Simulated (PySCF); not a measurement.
## Geometry relaxation of CF (charge +1)

The run: geometry relaxation of CF, charge +1, SMILES [C+]F. Method and program: PBE0/def2-TZVP, RKS (PySCF 2.14.0).

The geometry comes from this level: PBE0-D4/def2-TZVP symmetrised. Figures and captions count atoms from 1; the log counts them from 0 in places.

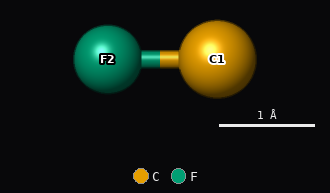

Figure 1. The starting structure (ball-and-stick view, seen on its broad side; atoms are numbered from 1 in the order of the input). Bond lengths as drawn: C–F 1.15 Å.

**Results in brief**

- outcome: converged
- total energy: −137.352423 hartree
- basis functions: 62
- HOMO: −21.93 eV
- LUMO: −12.49 eV
- zero-point energy: 0.004132 hartree
- wavenumbers, lowest and highest: 1814 cm⁻¹
- hardware: 1 thread of Arm Neoverse V1, 24 GiB of memory available, shared host
- wall time: 35 s
- peak memory: 0.77 GiB

**Remarks**

Further notes kept with the run: dipole of an ion depends on the origin.

**The input (job.py)**
```python
import numpy
from pyscf import gto, dft, symm
from pyscf.hessian import thermo
from pyscf.geomopt.geometric_solver import kernel as optimise

mol = gto.Mole()
mol.atom = 'geometry.xyz'
mol.max_memory = 1860
mol.charge = 1
mol.verbose = 3
mol.spin = 0
mol.basis = 'def2-tzvp'
mol.build()

mf = dft.RKS(mol, xc='pbe0')
mf.grids.level = 4
mf.conv_tol = 1e-10
converged, mol_eq = optimise(mf, maxsteps=80)
print('converged:', converged)
print(mol_eq.tostring())

mf.reset(mol_eq)
mol = mol_eq
mf.kernel()
e_final = mf.e_tot
print('E(%s) = %.9f' % ('PBE0', e_final))
hess = mf.Hessian().kernel()
modes = thermo.harmonic_analysis(mol, hess)
print('frequencies (1/cm)', numpy.round(modes['freq_wavenumber'], 1))
symm.geom.TOLERANCE = 1e-3  # for the symmetry number
th = thermo.thermo(mf, modes['freq_au'], 298.15, 101325)
thermo.dump_thermo(mol, th)
```

**File geometry.xyz**
```
2

C      0.000000     0.000000    -0.576447
F      0.000000     0.000000     0.576447
```

Run as:
```bash
OMP_NUM_THREADS=1 python job.py
```

**Log**
```
[file] SyntaxWarning: invalid escape sequence '\W'
  S = {(paw_set(r)[0], bool(re.search(r"spin_orbit\W+true|paw_fr", str((r.get("files") or {}).get("input") or "")) or re.search("(?i)spin.orbit\W+(value\W+)?(true|yes)|value\W+spin-orbit", json.dumps(r.get("inputs"), default=str)))) for r in records}

#|     Arguments passed to driver run_optimizer():      |#
customengine              <pyscf.geomopt.geometric_solver.PySCFEngine object>
maxiter                   80
----------------------------------------------------------
Custom engine selected.
Bonds will be generated from interatomic distances less than 1.20 times sum of covalent radii
6 internal coordinates being used (instead of 6 Cartesians)
Internal coordinate system (atoms numbered from 1):
Distance 1-2
Translation-X 1-2
Translation-Y 1-2
Translation-Z 1-2
Rotation-A 1-2
Rotation-B 1-2
Rotation-C 1-2
<class 'geometric.internal.Distance'> : 1
<class 'geometric.internal.TranslationX'> : 1
<class 'geometric.internal.TranslationY'> : 1
<class 'geometric.internal.TranslationZ'> : 1
<class 'geometric.internal.RotationA'> : 1
<class 'geometric.internal.RotationB'> : 1
<class 'geometric.internal.RotationC'> : 1
> ===== Optimization Info: ====
> Job type: Energy minimization
> Maximum number of optimization cycles: 80
> Initial / maximum trust radius (Angstrom): 0.100 / 0.300
> Convergence Criteria:
> Will converge when all 5 criteria are reached:
>  |Delta-E| < 1.00e-06
>  RMS-Grad  < 3.00e-04
>  Max-Grad  < 4.50e-04
>  RMS-Disp  < 1.20e-03
>  Max-Disp  < 1.80e-03
> === End Optimization Info ===

Geometry optimization cycle 1
Cartesian coordinates (Angstrom)
 Atom        New coordinates             dX        dY        dZ
   C   0.000000   0.000000  -0.576447    0.000000  0.000000  0.000000
   F   0.000000   0.000000   0.576447    0.000000  0.000000  0.000000

WARN: Mole.unit (angstrom) is changed to Bohr

converged SCF energy = -137.352423151513
--------------- RKS_Scanner gradients ---------------
         x                y                z
0 C    -0.0000000000    -0.0000000000    -0.0000048141
1 F     0.0000000000     0.0000000000     0.0000041754
----------------------------------------------
cycle 1: E = -137.352423152  dE = -137.352  norm(grad) = 6.37256e-06
Step    0 : Gradient = 4.506e-06/4.814e-06 (rms/max) Energy = -137.3524231515
Hessian Eigenvalues: 5.00000e-02 5.00000e-02 5.00000e-02 ... 5.00000e-02 5.00000e-02 1.32559e+00

Geometry optimization cycle 2
Cartesian coordinates (Angstrom)
 Atom        New coordinates             dX        dY        dZ
   C   0.000000   0.000000  -0.576439    0.000000  0.000000  0.000008
   F  -0.000000  -0.000000   0.576453   -0.000000 -0.000000  0.000006
converged SCF energy = -137.352423151495
--------------- RKS_Scanner gradients ---------------
         x                y                z
0 C    -0.0000000000    -0.0000000000    -0.0000040033
1 F    -0.0000000000     0.0000000000     0.0000033645
----------------------------------------------
cycle 2: E = -137.352423151  dE = 1.79625e-11  norm(grad) = 5.22937e-06
Step    1 : Displace = 8.972e-07/8.972e-07 (rms/max) Trust = 1.000e-01 (=) Grad = 3.698e-06/4.003e-06 (rms/max) E (change) = -137.3524231515 (+1.796e-11) Quality = -1.535
Hessian Eigenvalues: 5.00000e-02 5.00000e-02 5.00000e-02 ... 5.00000e-02 5.00000e-02 1.32559e+00
Converged! =D

converged: True
C           0.00000000        0.00000000       -0.57643934
F          -0.00000000       -0.00000000        0.57645286
converged SCF energy = -137.352423151521
E(PBE0) = -137.352423152
frequencies (1/cm) [1813.7]
temperature 298.1500 [K]
pressure 101325.00 [Pa]
Rotational constants [GHz] inf 51.66982 51.66982
Symmetry number 1
Zero-point energy (ZPE) 0.00413 [Eh]   10848.468 [J/mol]
                           tot       elec      trans        rot        vib
Entropy [J/mol/K]       199.726      0.000    151.577     48.136      0.013
Cv [J/mol/K]             20.887      0.000     12.472      8.314      0.101
Cp [J/mol/K]             29.201      0.000     20.786      8.314      0.101
Internal energy [J/mol]                      3718.434   2478.956  10851.898
Internal energy [Eh]   -137.34593  -137.35242
Enthalpy [J/mol]                             6197.391   2478.956  10851.898
Enthalpy [Eh]          -137.34499
Gibbs free energy [J/mol]                  -38995.360 -11872.798  10848.076
Gibbs free energy [Eh] -137.36767
```

**Trajectory as extended XYZ (Å, eV, eV/Å), 2 frames, from step=0 to step=1**
```
2
Properties=species:S:1:pos:R:3:forces:R:3 step=0 energy=-3737.54984
C     0.0000    0.0000   -0.5764    0.0000   0.0000   0.0002
F     0.0000    0.0000    0.5764    0.0000   0.0000  -0.0002
2
Properties=species:S:1:pos:R:3:forces:R:3 step=1 energy=-3737.54984
C     0.0000    0.0000   -0.5764    0.0000   0.0000   0.0002
F     0.0000    0.0000    0.5765    0.0000   0.0000  -0.0002
```

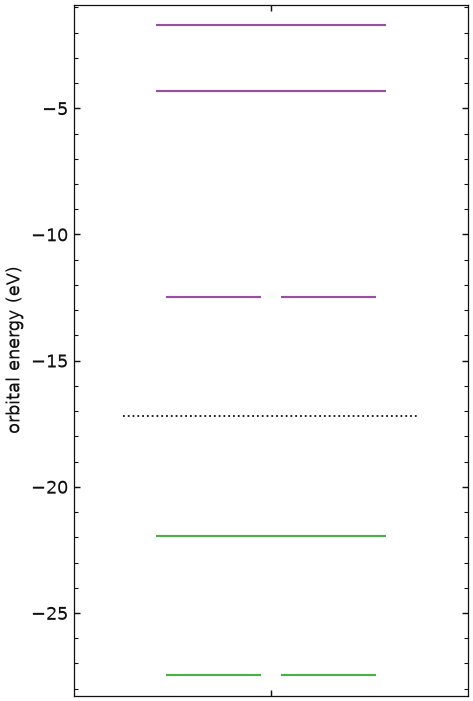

Figure 2. Orbital energies near the frontier; the dotted line parts filled from empty levels, and levels within 0.02 eV of each other stand side by side. Highest filled −21.93 eV, lowest empty −12.49 eV, 9.44 eV apart.
